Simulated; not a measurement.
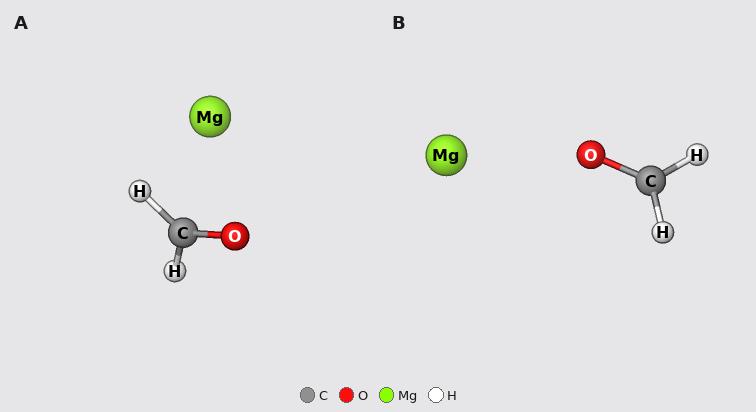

2 stationary structures of one formula. Geometries: PBE0-D4/def2-TZVP. Electronic energies: RHF-CCSD(T) (frozen core)/def2-TZVPP, without zero-point energy. No frequency run is at hand to confirm each as a minimum.

Which is lowest in energy, and by how much?

Answer. B is lowest; A lies 0.018 eV above it (Cs).

Give E(B) − E(A) in eV at these levels too: PBE0-D4/def2-TZVP; PBE-D4/def2-TZVPP; PBE0-D4/def2-TZVPP; B3LYP-D4/def2-TZVPP; RHF-CCSD(T) (frozen core)/def2-TZVPP; r2SCAN-D4/def2-TZVPP; ωB97M-V/def2-TZVPP.

```
                               level  E(B) − E(A) (eV)
                   PBE0-D4/def2-TZVP            −0.006
                   PBE-D4/def2-TZVPP            +0.004
                  PBE0-D4/def2-TZVPP            −0.005
                 B3LYP-D4/def2-TZVPP            −0.005
RHF-CCSD(T) (frozen core)/def2-TZVPP            −0.018
                r2SCAN-D4/def2-TZVPP            +0.007
                  ωB97M-V/def2-TZVPP            −0.018
```

Time and hardware: 14 timed runs behind this (inputs of 5 atoms) took 0.95 to 25 s of wall time each (median 2 s), on 2 threads of Arm Neoverse V1. Among them: PBE-D4/def2-TZVPP (2 runs), 0.95 to 1.1 s each; PBE0-D4/def2-TZVP relaxation, 25 s. This isn't a like-for-like benchmark. The hosts were shared with other jobs. The program was a development build.
